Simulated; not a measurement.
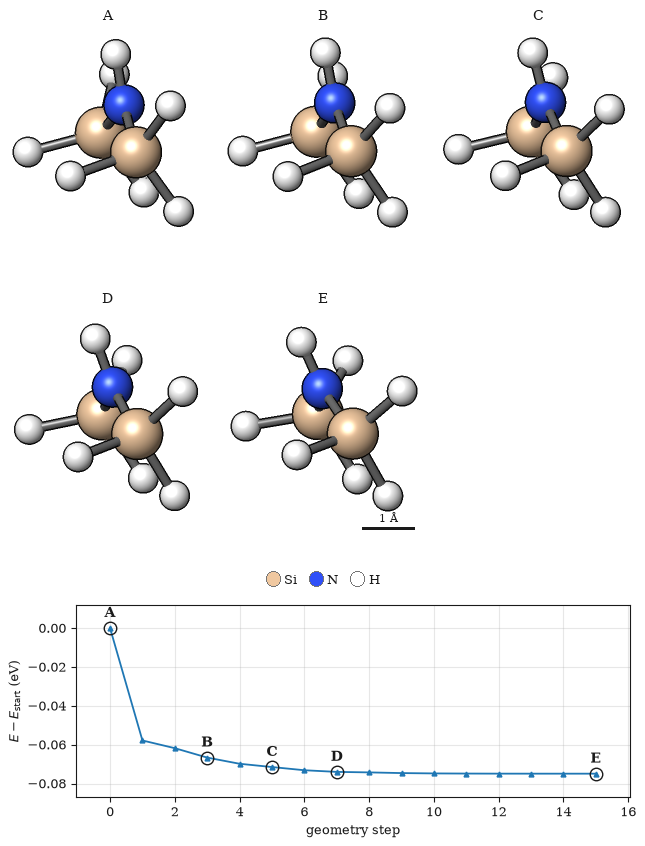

Frames of a relaxation of Si$_{2}$NH$_{7}$, marked on the history of the run. A ball-and-stick model, seen from a free direction.

Method: RKS PBE0-D4/def2-TZVP. Settings: force threshold 0.005 eV/Å; at most 200 steps.

### What happens along the run?

The largest move after the best rigid fit is that of an H atom, 0.59 Å. Largest moves by element: H 0.59 Å, N 0.33 Å, Si 0.05 Å. Some distances before and after: H–Si 1.463 → 1.488 Å, N–Si 1.732 → 1.726 Å. Bond angles that change, for instance: N–Si–H 105.6° → 110.9°, H–Si–H 109.9° → 107.1°, H–Si–H 112.5° → 109.9°. Among other motions, groups turn about N–Si by about 30°, N–Si by about 30°. The energy falls by 0.075 eV in 15 geometry steps. The largest force component goes from 0.75 to 0.0012 eV/Å. The forces were under the threshold at step 11 (counted from 0), but the run went on from there. Cost: 65 s on 2 threads of Arm Neoverse V1 (shared host). From step 0 to 3: H atoms move most (0.11 Å), energy −0.067 eV. From step 3 to 5: an H atom moves most (0.15 Å), energy −0.005 eV. From step 5 to 7: an H atom moves most (0.15 Å), energy −0.002 eV. From step 7 to 15: an H atom moves most (0.18 Å), energy −0.001 eV.
